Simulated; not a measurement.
# Distances in amorphous 69CaO–31Al₂O₃ (mol %)

Amorphous 69CaO–31Al₂O₃ (mol %) at 3.20 g/cm³. 141 atoms were held at 4000 K as a melt, then quenched to 300 K at 30 K/ps, with the pair potential of Pedone and co-workers (2006). After that cell and atoms were relaxed with PBEsol. g(r) compares the number of pairs at each distance with that of a uniform spread of atoms, here smoothed by 0.05 Å.

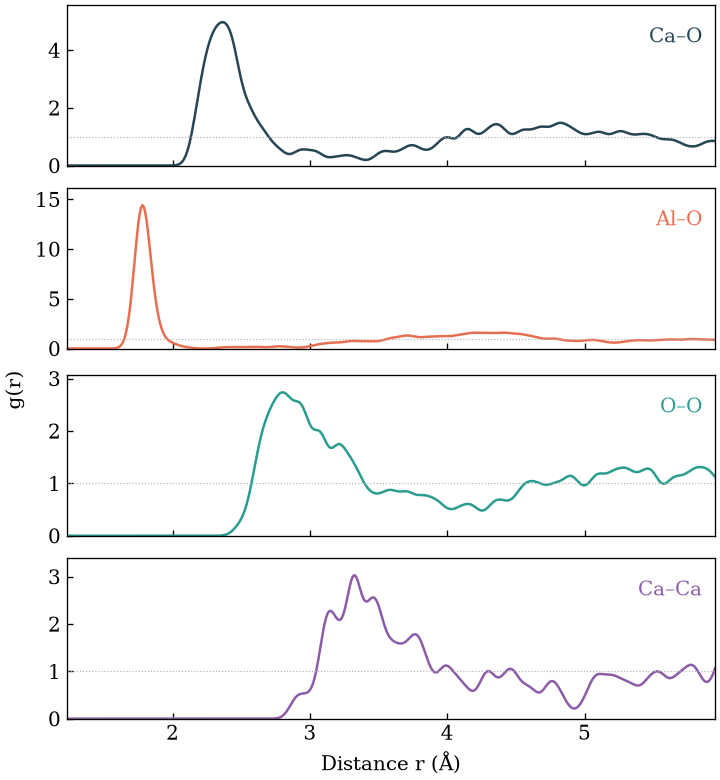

g(r) of Ca–O peaks at 2.4 Å. Counted to 2.9 Å, a Ca atom has 6.2 O neighbours on average, and 0.1 Å less or more makes that 6.0 or 6.5. The Al–O bonds average 1.80 Å, with a spread of 0.06 Å. Any cutoff between 2.09 and 2.35 Å counts the same neighbours: 4.17 for each Al atom on average. The curves end at 6.0 Å, half the width of the periodic box.

Unless a measurement is named, the values are calculated.

The run (cell relaxation, PBEsol, Ca11Al10O26, 141 atoms, k-mesh 1×1×1, cutoff 420 eV) took 13 min on 4 threads of Arm Neoverse V1, shared host.
